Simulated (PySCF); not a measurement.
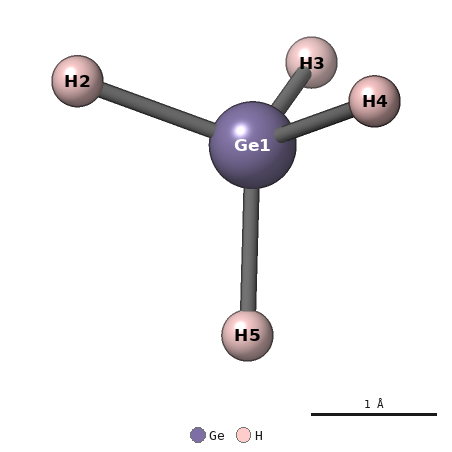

The geometry was computed by an optimisation with PBE0-D4/def2-TZVP. No frequency run is at hand to confirm it as a minimum.

Which atoms are bonded, and how long are the bonds?

```csv
bond,length (Å)
Ge1–H2,1.534
Ge1–H3,1.534
Ge1–H4,1.534
Ge1–H5,1.534
```

Run time: the PBE0-D4/def2-TZVP relaxation behind this (5 atoms in its input) took 5.7 s of wall time on 4 threads of Arm Neoverse V2. The host was shared with other jobs, which can slow a run.
